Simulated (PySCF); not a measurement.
# Run report: C4H6F2, NMR shielding calculation

- system: C4H6F2
- method: GIAO HCTH407/6-311+G(2d,p) NMR shielding, non-relativistic, gas phase (PySCF 2.14.0)

The geometry comes from this level: GFN2-xTB. Figures and captions count atoms from 1; the log counts them from 0 in places.

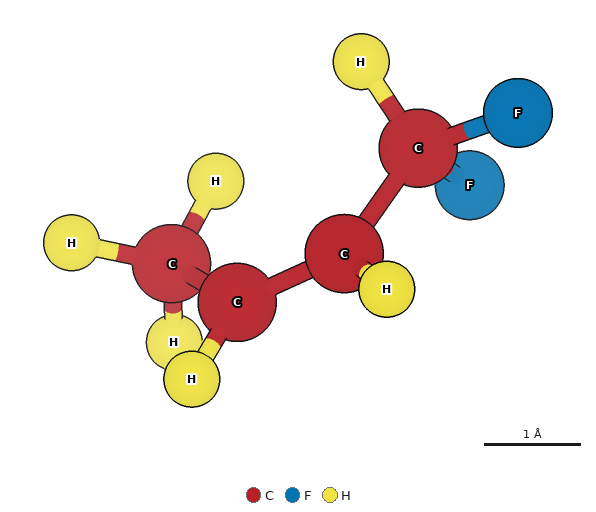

The structure as given in the input (ball-and-stick view, seen at a tilt).

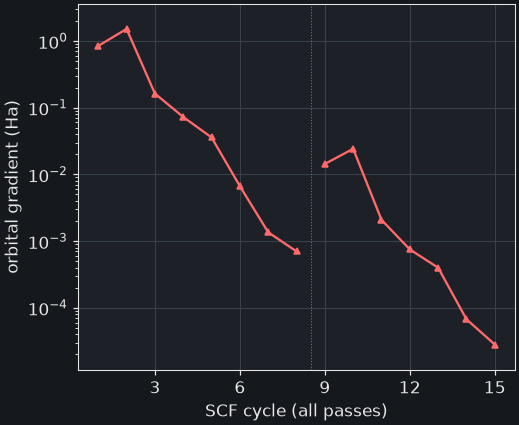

Convergence of the self-consistent field: orbital gradient against the SCF cycle. The dotted line marks the change from a coarse to the final integration grid. The first 8 cycles use a coarse grid, the final grid takes over at cycle 9, and the field converges after 15 cycles in all.

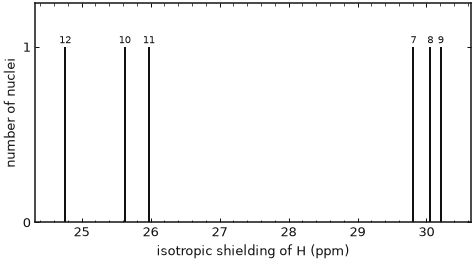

Isotropic shieldings of the hydrogen nuclei in this fixed geometry, labelled by atom number; shielding grows to the right, so chemical shift grows to the left. The least shielded is H12 (24.8 ppm), the most shielded H9 (30.2 ppm).

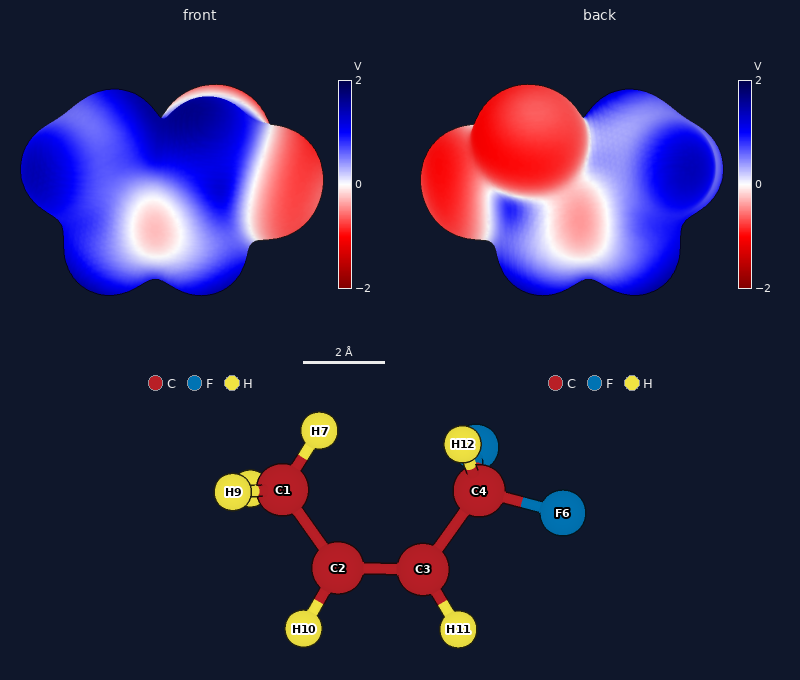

The molecular electrostatic potential painted on the density surface at 0.004 e/bohr³, seen face on and from behind; the colour scale runs from red (negative) to blue (positive). The bare structure is drawn below in the same view. Its dipole moment is 2.67 D.

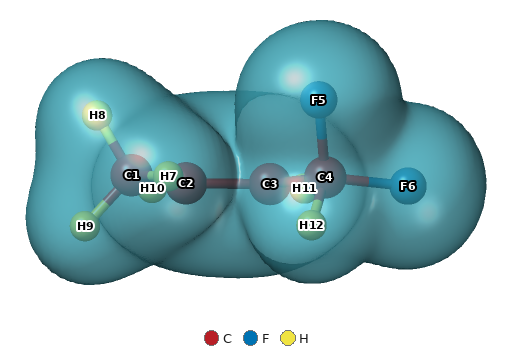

Isosurface of the electron density at 0.05 e/Å³ (cyan), seen from the side. At this value the surface is in one piece. On the grid the lowest density along these lines, outside the cores, is 2.3 e/Å³ (C–C, 1.32 Å), 1.8 e/Å³ (C–F, 1.35 Å), 1.9 e/Å³ (C–H, 1.08 Å) and 1.7 e/Å³ (C–C, 1.49 Å).

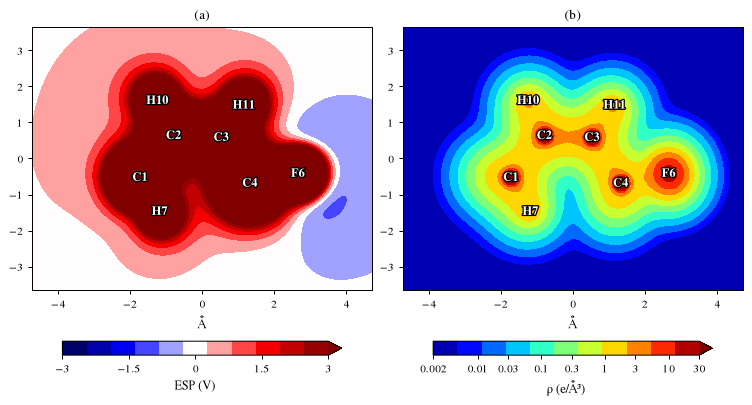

(a) electrostatic potential; (b) total electron density on the plane of atoms C1, C2 and C3. Atoms in the plane: C, F and H. C–C (1.32 Å): ρ is about 2.3 e/Å³ halfway. C–F (1.35 Å): ρ at the midpoint is about 2.2 e/Å³, with its minimum of 1.8 e/Å³ about 0.5 Å from C. C–H (1.08 Å): ρ at the midpoint is about 2 e/Å³. C–C (1.49 Å): ρ at the midpoint is about 1.7 e/Å³.

The input and output of the run follow.

**The input**
```
{"job": {"kind": "nmr", "xc": "HCTH407", "basis": "6-311+G(2d,p)", "pop": true}, "charge": 0, "multiplicity": 1}
C      1.559406    -0.353483    -0.116456
C      0.607624     0.736764    -0.464732
C     -0.692192     0.756784    -0.211801
C     -1.434898    -0.339569     0.490953
F     -1.466264    -1.487453    -0.244661
F     -2.728989     0.011673     0.685325
H      1.094640    -1.130919     0.481699
H      1.937216    -0.806426    -1.032680
H      2.412724     0.056223     0.422494
H      1.043026     1.576990    -0.988918
H     -1.316212     1.579845    -0.524551
H     -1.014882    -0.601117     1.477299
```

The first line tells a small driver script what to run in PySCF; the rest is the geometry in Å.

Command:
```bash
OMP_NUM_THREADS=1 python <driver script> task.json out
```

**What the program printed**
```
coarse grid: 10240 points
cycle   1  E = -355.6241975958  dE =  5.889e-01  |g| = 8.427e-01  |ddm| = 3.128e+00
cycle   2  E = -355.3682431752  dE =  2.560e-01  |g| = 1.516e+00  |ddm| = 2.419e+00
cycle   3  E = -355.7454470843  dE = -3.772e-01  |g| = 1.628e-01  |ddm| = 1.722e+00
cycle   4  E = -355.7504022963  dE = -4.955e-03  |g| = 7.251e-02  |ddm| = 2.073e-01
cycle   5  E = -355.7513933906  dE = -9.911e-04  |g| = 3.579e-02  |ddm| = 8.717e-02
cycle   6  E = -355.7517169998  dE = -3.236e-04  |g| = 6.658e-03  |ddm| = 3.325e-02
cycle   7  E = -355.7517278731  dE = -1.087e-05  |g| = 1.354e-03  |ddm| = 7.096e-03
cycle   8  E = -355.7517281041  dE = -2.310e-07  |g| = 6.999e-04  |ddm| = 2.013e-03
final grid: 100272 points
cycle   9  E = -355.7557365128  dE = -1.693e-04  |g| = 1.432e-02  |ddm| = 1.345e-01
cycle  10  E = -355.7556791324  dE =  5.738e-05  |g| = 2.419e-02  |ddm| = 3.189e-02
cycle  11  E = -355.7557628206  dE = -8.369e-05  |g| = 2.079e-03  |ddm| = 2.005e-02
cycle  12  E = -355.7557635969  dE = -7.763e-07  |g| = 7.489e-04  |ddm| = 2.499e-03
cycle  13  E = -355.7557636884  dE = -9.153e-08  |g| = 3.982e-04  |ddm| = 1.012e-03
cycle  14  E = -355.7557637293  dE = -4.088e-08  |g| = 6.720e-05  |ddm| = 3.343e-04
cycle  15  E = -355.7557637302  dE = -9.247e-10  |g| = 2.810e-05  |ddm| = 8.034e-05
converged SCF energy = -355.7557637302

GIAO shielding tensors (ppm)
atom      isotropic    diamagn.    paramagn.     s11        s22        s33       span
  0 C      168.634     248.398     -79.764    152.859    169.305    183.739     30.880
  1 C       49.531     250.083    -200.552    -59.179     46.112    161.660    220.839
  2 C       58.541     251.596    -193.056    -35.029     77.909    132.741    167.770
  3 C       67.638     244.878    -177.240     44.922     67.818     90.174     45.251
  4 F      275.011     465.726    -190.714    169.553    317.972    337.510    167.957
  5 F      298.744     455.408    -156.665    192.612    331.219    372.400    179.787
  6 H       29.811      32.963      -3.152     25.862     30.783     32.788      6.926
  7 H       30.055      30.375      -0.319     26.972     27.684     35.509      8.537
  8 H       30.207      30.268      -0.061     26.736     27.922     35.964      9.228
  9 H       25.625      29.279      -3.654     24.110     24.539     28.227      4.117
 10 H       25.975      30.283      -4.308     24.026     25.086     28.815      4.789
 11 H       24.762      30.131      -5.369     22.363     25.199     26.724      4.360
```

**Results in brief**

```tsv
quantity	value
outcome	converged
total energy	−355.755764 hartree
HOMO	−6.90 eV
LUMO	−1.53 eV
dipole moment	2.67 D
isotropic shielding, C	49.5 to 168.6 ppm
isotropic shielding, F	275.0 to 298.7 ppm
isotropic shielding, H	24.8 to 30.2 ppm
hardware	1 CPU thread, shared host
wall time	23 s
peak memory	0.56 GiB
```

**Notes**

Settings noted for this run: HCTH407/6-311+G(2d,p).

Hardware used: one thread of Intel Xeon 6975P-C. The machine was shared with other jobs.
